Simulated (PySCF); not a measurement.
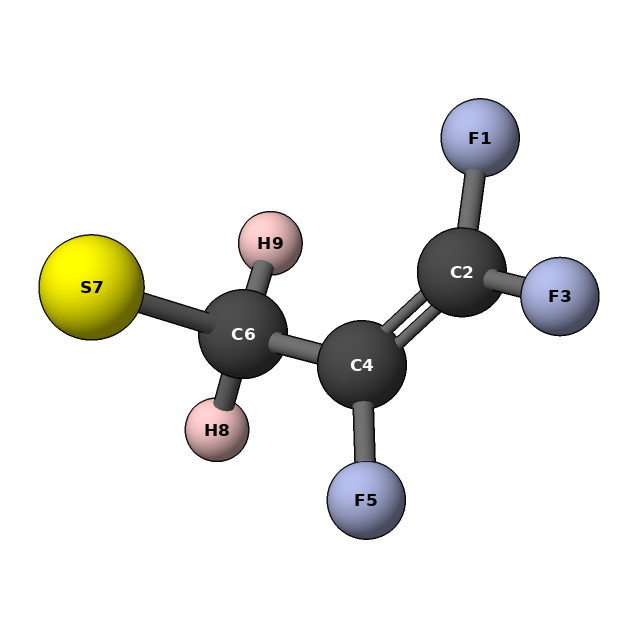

The questions are on isotropic NMR shieldings of the F atoms. The species has charge −1 and is a spin singlet. Geometry: an end point of a reaction path computed with GFN2-xTB. Properties computed with GIAO PBE0/pcSseg-1 NMR shielding, non-relativistic, gas phase (PySCF 2.14.0).

List the isotropic NMR shieldings of the F atoms.

| atom | σ (ppm) |
| --- | --- |
| F1 | 315.1 |
| F3 | 307.4 |
| F5 | 355.9 |

Run time: the PBE0/pcSseg-1 NMR shielding run behind this (9 atoms in its input) took 9.2 s (wall time) on one thread of Arm Neoverse V1, with a peak memory of 0.72 GiB. The host was shared with other jobs, which can slow a run.
